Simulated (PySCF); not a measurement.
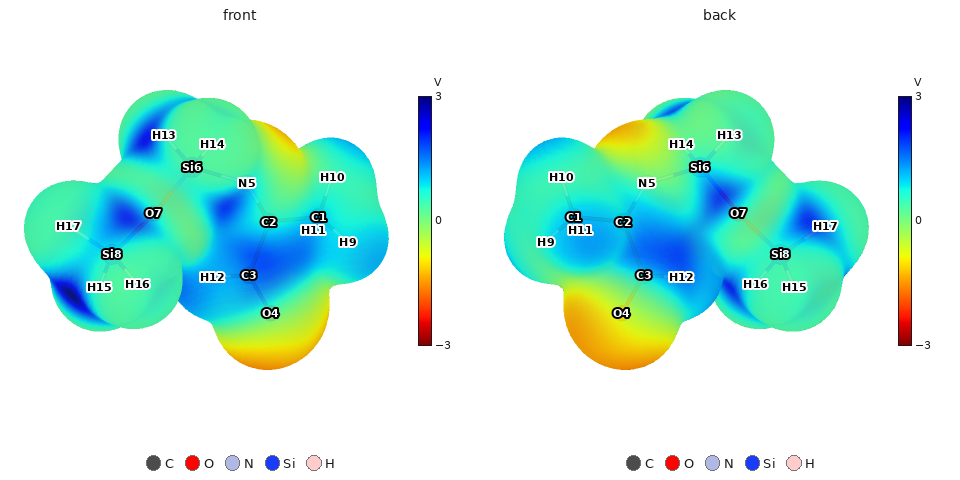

The picture shows: C$_{3}$H$_{9}$NO$_{2}$Si$_{2}$. The electrostatic potential painted on the density surface at 0.004 e/bohr³, seen from the front and from behind; the colour scale runs from red (negative) to blue (positive).

Geometry: GFN2-xTB.

Theory: wB97X-D/def2-SVPD, SCF density, gas phase in PySCF 2.14.0.

```csv
atom,x (Å),y (Å),z (Å)
C,-2.8456,-0.5381,-1.1139
C,-1.4576,-0.2700,-0.6323
C,-0.8366,1.0051,-1.1226
O,-1.3963,1.8126,-1.8151
N,-0.8570,-1.0643,0.1345
Si,0.6421,-1.2451,0.9393
O,1.7607,-0.0836,0.7424
Si,2.9810,0.9762,0.6619
H,-3.4817,0.3141,-0.8809
H,-3.2400,-1.4403,-0.6577
H,-2.8339,-0.6445,-2.1978
H,0.2027,1.1434,-0.7776
H,1.1962,-2.4672,0.3735
H,0.2832,-1.2551,2.3504
H,3.1909,1.2423,-0.7616
H,2.5354,2.1686,1.3818
H,4.1497,0.3578,1.2827
```

Where is the surface potential most negative and most positive?

The most negative region (about −1.5 V) lies over O4, the most positive (about +2.7 V) over Si8. O4 is a likely acceptor of a hydrogen bond.

How polar is the molecule by this calculation?

Its dipole moment is 1.26 D.

Cost: the TDDFT wB97X-D/def2-SVPD run behind this (17 atoms in its input) needed 76 s of wall time on one thread of Arm Neoverse V1, with a peak memory of 1.1 GiB. The host was shared, so the time is rough.
